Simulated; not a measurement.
```xyz
11

C    -0.6053    0.2040    1.0883
C     0.0012   -0.9600    0.3086
C    -0.3152   -0.9092   -1.1804
In    0.1384    2.2570    0.4477
H    -0.3940    0.1048    2.1702
H    -1.4038   -0.9069   -1.3537
H     0.1072   -1.7669   -1.7268
H     0.0875    0.0059   -1.6519
H     1.0995   -0.9759    0.4401
H    -1.7091    0.1903    0.9961
H    -0.3449   -1.9336    0.7067
```

Geometry: PBE0-D3(BJ)/def2-SVP; core potentials replace the inner electrons of In.

These are results of isolated molecule in a Gaussian basis; Kohn-Sham density functional theory, functional PBE0, not measurements.

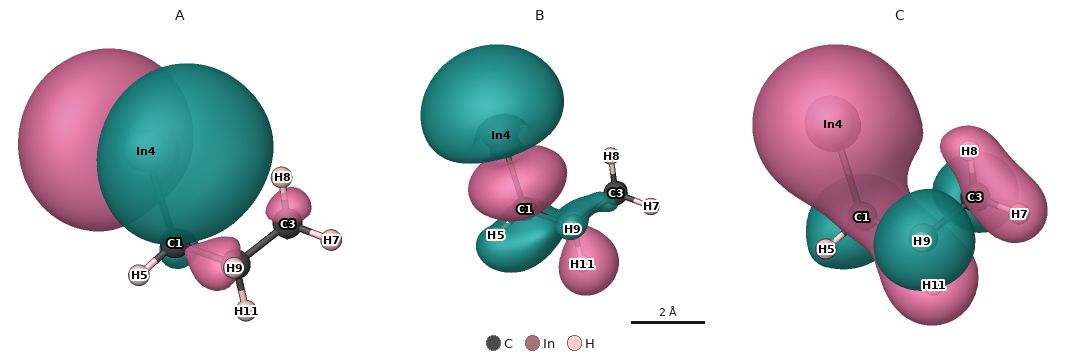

C₃H₇In (SMILES CC[CH2][In]). Three frontier orbitals at ±0.06 Å⁻³ᐟ² (teal and pink are the two phases), in no order.

Order the three orbitals by energy and name them.

C is the HOMO−1 (−8.87 eV). Its weight (Hirshfeld) is mainly on In4 (about 30 %), C2 (about 20 %), C1 (about 15 %), H9 (about 10 %), H10 (about 5 %) and C3 (about 5 %). B is the HOMO (−5.16 eV). By Hirshfeld shares it lies mainly on In4 (about 55 %) and C1 (about 30 %). A is the LUMO (−1.53 eV). Its weight (Hirshfeld) is mainly on In4 (about 90 %).

What is the HOMO–LUMO gap?

3.63 eV between the orbital energies.

Time and hardware: the run behind this (11 atoms in its input) took 6.9 s on 2 threads of Arm Neoverse V2. The command was `dft run input.yaml --threads 2 --pin off --max-ram 4350MiB --events-out events.jsonl --progress --plain --runs-dir runs`. The host was shared with other jobs. The program was a development build.
